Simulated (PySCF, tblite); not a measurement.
# C₂H₆: deprotonation

What do calculations give for the deprotonation of C₂H₆ (`CC`)?

Computed with tblite 0.8.0 and PySCF 2.14.0 and routines of our own; the level stands in each step. Atoms count from 0.

## 1. The system as given

8 atoms, charge 0, multiplicity 1; geometry from: start built from the parent or by distance geometry.

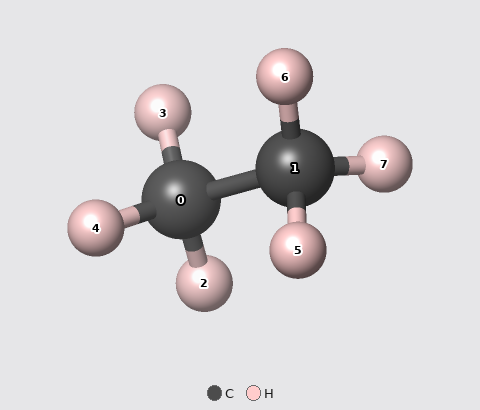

The starting geometry (carbon dark grey, hydrogen pink).

## 2. Relaxing the molecule with GFN2-xTB

Job settings and geometry (Å):

```
{"job": {"kind": "relax", "xc": "GFN2-xTB", "basis": "xTB"}, "charge": 0, "multiplicity": 1}
C     -0.745700     0.098000    -0.008200
C      0.745900    -0.055900    -0.017200
H     -1.171100    -0.552900    -0.801400
H     -0.936000     1.186500    -0.215800
H     -1.212800    -0.248900     0.968500
H      0.883300    -1.107900     0.386100
H      1.254000     0.679700     0.641800
H      1.200500     0.020200    -1.002800
```

Command:

```
> OMP_NUM_THREADS=1 python redox_run.py task.json out
```

One launch serves the whole session: the jobs run in the order shown.

What it wrote:

```text
step      E/eV     max force
  0    -199.38885    2.074
  1    -199.51217    0.946
  2    -199.56024    0.712
  3    -199.58980    0.584
  4    -199.60702    0.336
  5    -199.61596    0.254
  6    -199.62156    0.210
  7    -199.62294    0.101
  8    -199.62352    0.082
  9    -199.62412    0.083
 10    -199.62470    0.099
 11    -199.62517    0.064
 12    -199.62561    0.063
 13    -199.62617    0.089
 14    -199.62682    0.099
 15    -199.62733    0.075
 16    -199.62769    0.056
 17    -199.62811    0.080
 18    -199.62876    0.115
 19    -199.62965    0.142
 20    -199.63050    0.107
 21    -199.63111    0.061
 22    -199.63155    0.064
 23    -199.63201    0.087
 24    -199.63243    0.084
 25    -199.63264    0.042
 26    -199.63273    0.024
 27    -199.63277    0.020
 28    -199.63280    0.017
 29    -199.63281    0.008
```

Step by step:

```
step  energy from step 0 (eV)  largest force (eV/Å)
   0                   0.0000                2.0736
   1                  -0.1233                0.9459
   2                  -0.1714                0.7120
   3                  -0.2010                0.5839
   4                  -0.2182                0.3358
   5                  -0.2271                0.2544
   6                  -0.2327                0.2100
   7                  -0.2341                0.1013
   8                  -0.2347                0.0822
   9                  -0.2353                0.0830
  10                  -0.2358                0.0986
  11                  -0.2363                0.0645
  12                  -0.2368                0.0634
  13                  -0.2373                0.0887
  14                  -0.2380                0.0994
  15                  -0.2385                0.0752
  16                  -0.2388                0.0564
  17                  -0.2393                0.0797
  18                  -0.2399                0.1146
  19                  -0.2408                0.1422
  20                  -0.2417                0.1068
  21                  -0.2423                0.0613
  22                  -0.2427                0.0642
  23                  -0.2432                0.0871
  24                  -0.2436                0.0841
  25                  -0.2438                0.0421
  26                  -0.2439                0.0241
  27                  -0.2439                0.0196
  28                  -0.2440                0.0172
  29                  -0.2440                0.0076
```

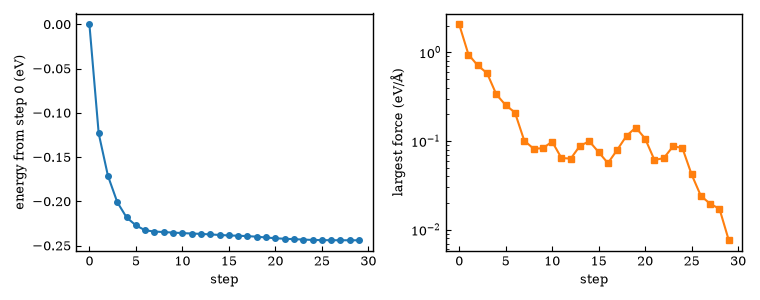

Energy and force, step by step.

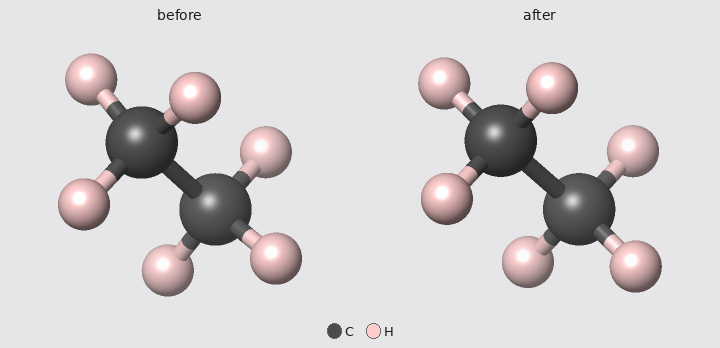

The geometry before (left) and after (right).

Close pairs (by a distance rule), those that changed most:

```
 bond  before (Å)  after (Å)  change (Å)
C0–H4       1.137      1.088      -0.049
C1–H5       1.135      1.088      -0.047
C0–H3       1.124      1.088      -0.037
C0–H2       1.111      1.088      -0.023
C1–H6       1.111      1.088      -0.023
C0–C1       1.500      1.522      +0.022
C1–H7       1.088      1.088      -0.000
```

The next job starts from the end point, and lists it.

## 3. Vibrational analysis with GFN2-xTB

Job settings and geometry (Å):

```
{"job": {"kind": "ir", "xc": "GFN2-xTB", "basis": "xTB"}, "charge": 0, "multiplicity": 1}
C     -0.751691     0.104071    -0.021433
C      0.755914    -0.099181     0.009260
H     -1.213942    -0.568971    -0.740204
H     -0.994538     1.125960    -0.304453
H     -1.183746    -0.091995     0.957357
H      0.999026    -1.120767     0.292979
H      1.218734     0.574471     0.727153
H      1.188357     0.095237    -0.969789
```

What it wrote:

```text
mode    cm-1     km/mol
  1     302.0      0.00
  2     861.3      9.55
  3     861.4      9.46
  4    1069.1      0.00
  5    1209.6      0.00
  6    1209.7      0.00
  7    1400.0      0.38
  8    1434.1      0.00
  9    1507.6      0.03
 10    1507.7      0.04
 11    1509.3      4.10
 12    1509.4      4.10
 13    3023.2      0.02
 14    3023.5      0.04
 15    3034.6      0.23
 16    3040.1     91.96
 17    3040.4     92.11
 18    3041.5     52.59
ZPE 194.899  H(298)-E 206.485  G(298)-E 138.652 kJ/mol  S 227.51 J/(mol K)
```

Which atoms move in the most intense modes:

```
cm⁻¹  km/mol                               atoms
 861     9.6  H7 28 %, H4 28 %, H5 12 %, H3 12 %
 861     9.5  H6 24 %, H2 24 %, H3 20 %, H5 20 %
1400     0.4  H3 14 %, H4 14 %, H2 14 %, H6 14 %
1509     4.1  H5 26 %, H3 21 %, H6 17 %, H2 17 %
1509     4.1  H7 30 %, H4 20 %, H6 15 %, H2 13 %
3040    92.0                    H2 38 %, H6 35 %
3040    92.1  H5 28 %, H3 24 %, H4 21 %, H7 17 %
3042    52.6  H4 26 %, H7 23 %, H5 15 %, H3 14 %
```

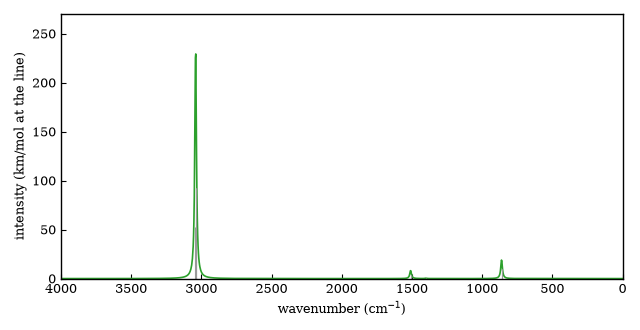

The infrared spectrum from these modes, unscaled. Lines are broadened to a width of 14 cm⁻¹ (Lorentzian).

## 4. Optimising the geometry at PBE0-D3(BJ)/ma-def2-SVP

Settings changed since step 3:

```diff
@@ -1,2 +1,2 @@
-{"job": {"kind": "ir", "xc": "GFN2-xTB", "basis": "xTB"}, "charge": 0, "multiplicity": 1}
+{"job": {"xc": "PBE0", "basis": "ma-def2-SVP", "d3": "d3bj", "grid": 1, "kind": "geom"}, "charge": 0, "multiplicity": 1}
 C     -0.751691     0.104071    -0.021433
```

What it wrote:

```text
step   0  E = -79.66762036  max force = 0.012458
step   1  E = -79.66849218  max force = 0.002209
step   2  E = -79.66850178  max force = 0.000060
optimisation converged
```

Wall time 2.2 s (1 thread of Intel Xeon Platinum 8488C, shared host).

Step by step:

```
step  energy from step 0 (eV)  largest force component (eV/Å)
   0                   0.0000                          0.6406
   1                  -0.0237                          0.1136
   2                  -0.0240                          0.0031
```

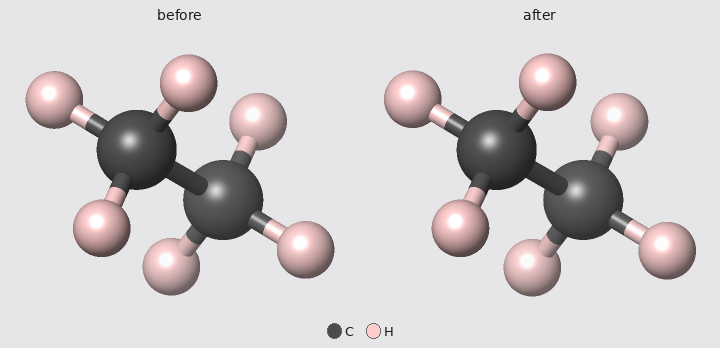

The geometry before (left) and after (right).

Close pairs (by a distance rule), those that changed most:

```
 bond  before (Å)  after (Å)  change (Å)
C0–H4       1.088      1.101      +0.014
C1–H5       1.088      1.101      +0.014
C1–H7       1.088      1.101      +0.014
C0–H2       1.088      1.101      +0.014
C0–H3       1.088      1.101      +0.014
C1–H6       1.088      1.101      +0.013
C0–C1       1.522      1.519      -0.002
```

The end geometry stands in the next job.

```
                         at the end point                   value
  point group (found at 0.08 Å tolerance)                     D3d
rotational constants (GHz, main isotopes)  79.686, 20.032, 20.032
                        dipole moment (D)                    0.00
```

## 5. Harmonic vibrations (C₂H₆): PBE0-D3(BJ)/ma-def2-SVP

Job settings and geometry (Å):

```
{"job": {"xc": "PBE0", "basis": "ma-def2-SVP", "d3": "d3bj", "grid": 2, "kind": "hessian"}, "charge": 0, "multiplicity": 1}
C     -0.750467     0.103769    -0.022513
C      0.755071    -0.099045     0.010255
H     -1.234477    -0.570771    -0.746117
H     -1.014291     1.134088    -0.308405
H     -1.206683    -0.089778     0.961022
H      1.018883    -1.129297     0.296394
H      1.239134     0.575659     0.733670
H      1.211257     0.094228    -0.973345
```

What it wrote:

```text
coarse grid: 5896 points
cycle   1  E = -79.6357672080  dE = -1.336e-01  |g| = 2.698e-01  |ddm| = 2.379e+00
cycle   2  E = -79.6307945904  dE =  4.973e-03  |g| = 3.098e-01  |ddm| = 5.151e-01
cycle   3  E = -79.6568752036  dE = -2.608e-02  |g| = 9.584e-03  |ddm| = 2.552e-01
cycle   4  E = -79.6568956669  dE = -2.046e-05  |g| = 2.293e-03  |ddm| = 1.193e-02
cycle   5  E = -79.6568969569  dE = -1.290e-06  |g| = 5.343e-05  |ddm| = 2.627e-03
final grid: 54648 points
cycle   6  E = -79.6684980301  dE = -1.025e-05  |g| = 5.576e-03  |ddm| = 1.598e-02
cycle   7  E = -79.6684953658  dE =  2.664e-06  |g| = 6.422e-03  |ddm| = 9.639e-03
cycle   8  E = -79.6685063379  dE = -1.097e-05  |g| = 9.045e-05  |ddm| = 5.223e-03
cycle   9  E = -79.6685063398  dE = -1.905e-09  |g| = 1.266e-05  |ddm| = 1.153e-04
cycle  10  E = -79.6685063399  dE = -3.982e-11  |g| = 4.476e-07  |ddm| = 1.784e-05
converged SCF energy = -79.6685063399

mode    cm-1
  1     321.8
  2     820.5
  3     820.5
  4    1037.8
  5    1202.9
  6    1202.9
  7    1377.9
  8    1417.5
  9    1475.7
 10    1475.8
 11    1476.6
 12    1476.6
 13    3052.3
 14    3055.1
 15    3133.6
 16    3133.8
 17    3154.1
 18    3154.3
ZPE 196.127  H(298)-E 207.724  G(298)-E 139.882 kJ/mol  S 227.54 J/(mol K)
```

Wall time 23 s (1 thread of Intel Xeon Platinum 8488C, shared host); peak memory 0.92 GiB.

Zero-point energy 196.13 kJ/mol (xTB gave 194.90).

## 6. Single point (C₂H₆): PBE0-D3(BJ)/ma-def2-TZVP

Geometry: PBE0-D3(BJ)/ma-def2-SVP.

Settings changed since step 5:

```diff
@@ -1,2 +1,2 @@
-{"job": {"xc": "PBE0", "basis": "ma-def2-SVP", "d3": "d3bj", "grid": 2, "kind": "hessian"}, "charge": 0, "multiplicity": 1}
+{"job": {"kind": "sp", "xc": "PBE0", "basis": "ma-def2-TZVP", "d3": "d3bj", "grid": 2}, "charge": 0, "multiplicity": 1}
 C     -0.750467     0.103769    -0.022513
```

What it wrote:

```text
coarse grid: 5896 points
cycle   1  E = -79.7328735987  dE = -1.259e-01  |g| = 3.086e-01  |ddm| = 1.622e+00
cycle   2  E = -79.7248668796  dE =  8.007e-03  |g| = 3.608e-01  |ddm| = 4.145e-01
cycle   3  E = -79.7586270661  dE = -3.376e-02  |g| = 1.158e-02  |ddm| = 2.151e-01
cycle   4  E = -79.7586552560  dE = -2.819e-05  |g| = 3.172e-03  |ddm| = 1.109e-02
cycle   5  E = -79.7586576433  dE = -2.387e-06  |g| = 1.453e-04  |ddm| = 2.150e-03
final grid: 54648 points
cycle   6  E = -79.7526334737  dE = -2.709e-05  |g| = 5.677e-03  |ddm| = 3.257e-02
cycle   7  E = -79.7526307055  dE =  2.768e-06  |g| = 6.512e-03  |ddm| = 6.680e-03
cycle   8  E = -79.7526413416  dE = -1.064e-05  |g| = 1.739e-04  |ddm| = 3.760e-03
cycle   9  E = -79.7526413487  dE = -7.075e-09  |g| = 3.197e-05  |ddm| = 1.397e-04
converged SCF energy = -79.7526413487
```

Run time: 1.2 s. Hardware: 1 thread of Intel Xeon Platinum 8488C, shared host.

## 7. Optimising the geometry with GFN2-xTB

This step treats C₂H₅−, `[CH2-]C`.

Job settings and geometry (Å):

```
{"job": {"kind": "relax", "xc": "GFN2-xTB", "basis": "xTB"}, "charge": -1, "multiplicity": 1}
C     -0.734200     0.097700    -0.027800
C      0.744300    -0.090400    -0.012800
H     -0.996800     1.126500    -0.305200
H     -1.209200    -0.075200     0.940400
H      1.015700    -1.133100     0.307700
H      1.228100     0.573900     0.724900
H      1.211700     0.100100    -0.984400
```

What it wrote:

```text
step      E/eV     max force
  0    -187.30991    2.326
  1    -187.41756    1.542
  2    -187.49060    0.351
  3    -187.49423    0.195
  4    -187.49698    0.104
  5    -187.49741    0.059
  6    -187.49760    0.038
  7    -187.49769    0.038
  8    -187.49782    0.041
  9    -187.49789    0.024
 10    -187.49792    0.013
 11    -187.49793    0.010
 12    -187.49794    0.012
 13    -187.49795    0.008
```

Relaxation path:

```
step  energy from step 0 (eV)  largest force (eV/Å)
   0                   0.0000                2.3255
   1                  -0.1077                1.5417
   2                  -0.1807                0.3515
   3                  -0.1843                0.1951
   4                  -0.1871                0.1037
   5                  -0.1875                0.0593
   6                  -0.1877                0.0385
   7                  -0.1878                0.0384
   8                  -0.1879                0.0413
   9                  -0.1880                0.0244
  10                  -0.1880                0.0126
  11                  -0.1880                0.0099
  12                  -0.1880                0.0122
  13                  -0.1880                0.0083
```

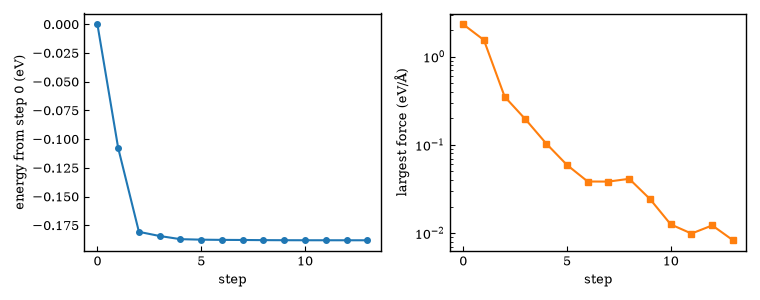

Energy and largest force along the relaxation.

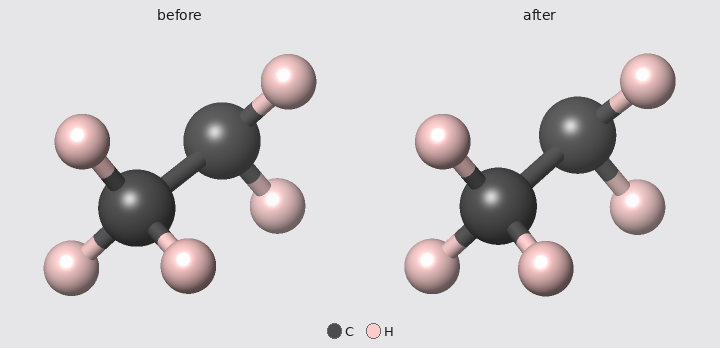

Before and after, at one scale.

Close pairs (by a distance rule), those that changed most:

```
 bond  before (Å)  after (Å)  change (Å)
C0–H3       1.092      1.139      +0.047
C0–H2       1.097      1.139      +0.042
C0–C1       1.490      1.526      +0.036
C1–H5       1.104      1.134      +0.030
C1–H4       1.124      1.103      -0.021
C1–H6       1.095      1.103      +0.008
```

The final coordinates are the input of the step that follows.

## 8. Vibrational analysis with GFN2-xTB

Job settings and geometry (Å):

```
{"job": {"kind": "ir", "xc": "GFN2-xTB", "basis": "xTB"}, "charge": -1, "multiplicity": 1}
C     -0.786382     0.048500    -0.094365
C      0.730230    -0.086964     0.011079
H     -0.989331     1.148635    -0.308130
H     -1.188222    -0.078061     0.963774
H      1.005032    -1.114771     0.300693
H      1.287148     0.581870     0.737975
H      1.201097     0.100224    -0.968103
```

What it wrote:

```text
mode    cm-1     km/mol
  1     354.6      8.37
  2     837.6     58.20
  3     874.5      0.21
  4     969.7     12.22
  5    1183.0      1.37
  6    1275.9      9.25
  7    1393.9    167.97
  8    1530.3     34.89
  9    1551.4     23.99
 10    1557.8     61.62
 11    2341.4    647.05
 12    2393.6    846.35
 13    2484.3    464.98
 14    2818.3    314.57
 15    2845.9    169.89
ZPE 146.017  H(298)-E 157.444  G(298)-E 85.951 kJ/mol  S 239.79 J/(mol K)
```

Which atoms move in the most intense modes:

```
cm⁻¹  km/mol                               atoms
 838    58.2  C0 24 %, H5 22 %, C1 14 %, H2 12 %
1394   168.0  H5 31 %, H6 26 %, H4 26 %, C1 13 %
1558    61.6                    H3 43 %, H2 43 %
2341   647.0                             H5 78 %
2394   846.4                    H3 46 %, H2 46 %
2484   465.0           H2 41 %, H3 41 %, H5 13 %
2818   314.6                    H4 47 %, H6 45 %
2846   169.9                    H6 49 %, H4 46 %
```

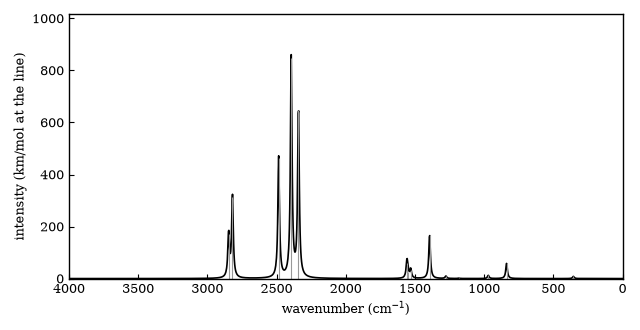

The infrared spectrum from these modes, unscaled. Lines are broadened to a width of 14 cm⁻¹ (Lorentzian).

## 9. Optimising the geometry at PBE0-D3(BJ)/ma-def2-SVP

This step treats C₂H₅−, `[CH2-]C`.

Settings changed since step 8:

```diff
@@ -1,2 +1,2 @@
-{"job": {"kind": "ir", "xc": "GFN2-xTB", "basis": "xTB"}, "charge": -1, "multiplicity": 1}
+{"job": {"xc": "PBE0", "basis": "ma-def2-SVP", "d3": "d3bj", "grid": 1, "kind": "geom"}, "charge": -1, "multiplicity": 1}
 C     -0.786382     0.048500    -0.094365
```

What it wrote:

```text
step   0  E = -78.98126056  max force = 0.016337
step   1  E = -78.98277081  max force = 0.004079
step   2  E = -78.98301507  max force = 0.002377
step   3  E = -78.98305739  max force = 0.001310
step   4  E = -78.98307271  max force = 0.000471
step   5  E = -78.98307349  max force = 0.000191
optimisation converged
```

It took 3.5 s on 1 thread of Intel Xeon Platinum 8488C, shared host.

Along the way:

```
step  energy from step 0 (eV)  largest force component (eV/Å)
   0                   0.0000                          0.8401
   1                  -0.0411                          0.2098
   2                  -0.0477                          0.1222
   3                  -0.0489                          0.0674
   4                  -0.0493                          0.0242
   5                  -0.0493                          0.0098
```

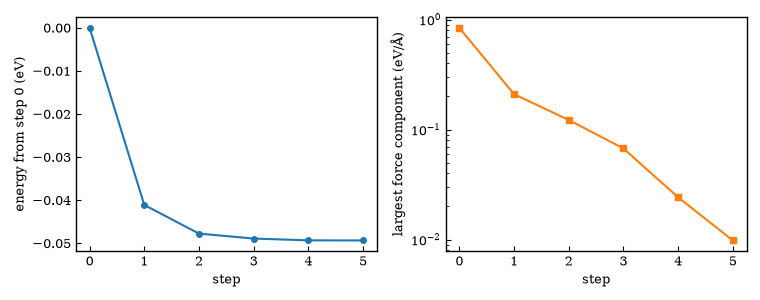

Energy and force, step by step.

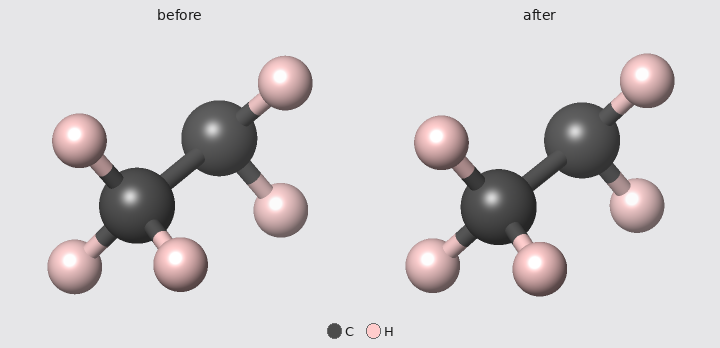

Before and after, at one scale.

Close pairs (by a distance rule), those that changed most:

```
 bond  before (Å)  after (Å)  change (Å)
C0–H2       1.139      1.113      -0.026
C0–H3       1.139      1.113      -0.026
C1–H6       1.103      1.109      +0.007
C1–H4       1.103      1.110      +0.007
C0–C1       1.526      1.520      -0.006
C1–H5       1.134      1.134      +0.000
```

The next job starts from the end point, and lists it.

```
                         at the end point                   value
  point group (found at 0.08 Å tolerance)                      Cs
rotational constants (GHz, main isotopes)  97.255, 21.879, 20.843
```

## 10. Harmonic vibrations (C2H5−, [CH2-]C, multiplicity 1): PBE0-D3(BJ)/ma-def2-SVP

Job settings and geometry (Å):

```
{"job": {"xc": "PBE0", "basis": "ma-def2-SVP", "d3": "d3bj", "grid": 2, "kind": "hessian"}, "charge": -1, "multiplicity": 1}
C     -0.767554     0.075615    -0.051970
C      0.742778    -0.071467     0.034933
H     -1.051278     1.095172    -0.396099
H     -1.243355    -0.079181     0.942093
H      1.034373    -1.095684     0.346488
H      1.326437     0.610140     0.728256
H      1.221043     0.069114    -0.956238
```

What it wrote:

```text
coarse grid: 5272 points
cycle   1  E = -78.8520346608  dE = -4.940e-02  |g| = 5.740e-01  |ddm| = 2.329e+00
cycle   2  E = -77.9785164768  dE =  8.735e-01  |g| = 1.329e+00  |ddm| = 1.676e+02
cycle   3  E = -78.9531222736  dE = -9.746e-01  |g| = 2.167e-01  |ddm| = 1.674e+02
cycle   4  E = -78.9672110793  dE = -1.409e-02  |g| = 1.030e-01  |ddm| = 4.666e-01
cycle   5  E = -78.9705934086  dE = -3.382e-03  |g| = 2.505e-02  |ddm| = 2.261e-01
cycle   6  E = -78.9707679773  dE = -1.746e-04  |g| = 2.931e-03  |ddm| = 5.904e-02
cycle   7  E = -78.9707709339  dE = -2.957e-06  |g| = 7.574e-04  |ddm| = 1.716e-02
final grid: 49280 points
cycle   8  E = -78.9830794660  dE = -8.191e-06  |g| = 4.315e-03  |ddm| = 1.056e-01
cycle   9  E = -78.9830726931  dE =  6.773e-06  |g| = 6.469e-03  |ddm| = 1.902e-02
cycle  10  E = -78.9830849154  dE = -1.222e-05  |g| = 5.238e-04  |ddm| = 1.285e-02
cycle  11  E = -78.9830849927  dE = -7.734e-08  |g| = 1.189e-04  |ddm| = 1.296e-03
cycle  12  E = -78.9830849978  dE = -5.076e-09  |g| = 1.857e-05  |ddm| = 1.940e-03
cycle  13  E = -78.9830849981  dE = -2.644e-10  |g| = 4.585e-06  |ddm| = 5.110e-04
cycle  14  E = -78.9830849981  dE = -2.015e-11  |g| = 8.233e-07  |ddm| = 5.733e-05
converged SCF energy = -78.9830849981

mode    cm-1
  1     300.9
  2     702.9
  3     843.0
  4     993.2
  5    1056.7
  6    1205.1
  7    1348.5
  8    1417.1
  9    1427.5
 10    1459.1
 11    2648.0
 12    2950.0
 13    2959.1
 14    2998.4
 15    3022.7
ZPE 151.520  H(298)-E 163.299  G(298)-E 91.252 kJ/mol  S 241.65 J/(mol K)
```

It took 18 s on 1 thread of Intel Xeon Platinum 8488C, shared host; peak memory 0.89 GiB.

Zero-point energy 151.52 kJ/mol (xTB gave 146.02).

## 11. Single point (C2H5−, [CH2-]C, multiplicity 1): PBE0-D3(BJ)/ma-def2-TZVP

Geometry: PBE0-D3(BJ)/ma-def2-SVP.

Settings changed since step 10:

```diff
@@ -1,2 +1,2 @@
-{"job": {"xc": "PBE0", "basis": "ma-def2-SVP", "d3": "d3bj", "grid": 2, "kind": "hessian"}, "charge": -1, "multiplicity": 1}
+{"job": {"kind": "sp", "xc": "PBE0", "basis": "ma-def2-TZVP", "d3": "d3bj", "grid": 2}, "charge": -1, "multiplicity": 1}
 C     -0.767554     0.075615    -0.051970
```

What it wrote:

```text
coarse grid: 5272 points
cycle   1  E = -78.9434604330  dE = -3.523e-02  |g| = 6.104e-01  |ddm| = 1.648e+00
cycle   2  E = -78.0293726988  dE =  9.141e-01  |g| = 1.396e+00  |ddm| = 9.100e+00
cycle   3  E = -79.0524419823  dE = -1.023e+00  |g| = 2.315e-01  |ddm| = 9.079e+00
cycle   4  E = -79.0696750230  dE = -1.723e-02  |g| = 1.073e-01  |ddm| = 7.529e-01
cycle   5  E = -79.0733102905  dE = -3.635e-03  |g| = 2.453e-02  |ddm| = 3.507e-01
cycle   6  E = -79.0734655427  dE = -1.553e-04  |g| = 7.384e-03  |ddm| = 1.289e-01
cycle   7  E = -79.0734821470  dE = -1.660e-05  |g| = 2.254e-03  |ddm| = 3.364e-02
cycle   8  E = -79.0734838207  dE = -1.674e-06  |g| = 7.441e-04  |ddm| = 1.196e-02
final grid: 49280 points
cycle   9  E = -79.0682728550  dE = -2.403e-05  |g| = 3.900e-03  |ddm| = 3.952e-02
cycle  10  E = -79.0682679698  dE =  4.885e-06  |g| = 5.669e-03  |ddm| = 2.500e-02
cycle  11  E = -79.0682768322  dE = -8.862e-06  |g| = 7.421e-04  |ddm| = 2.202e-02
cycle  12  E = -79.0682769848  dE = -1.526e-07  |g| = 3.237e-04  |ddm| = 3.310e-03
cycle  13  E = -79.0682770137  dE = -2.883e-08  |g| = 5.363e-05  |ddm| = 1.634e-03
cycle  14  E = -79.0682770153  dE = -1.618e-09  |g| = 1.559e-05  |ddm| = 7.674e-04
converged SCF energy = -79.0682770153
```

Run time: 1.2 s. Hardware: 1 thread of Intel Xeon Platinum 8488C, shared host.

[end of part 1 of 2]
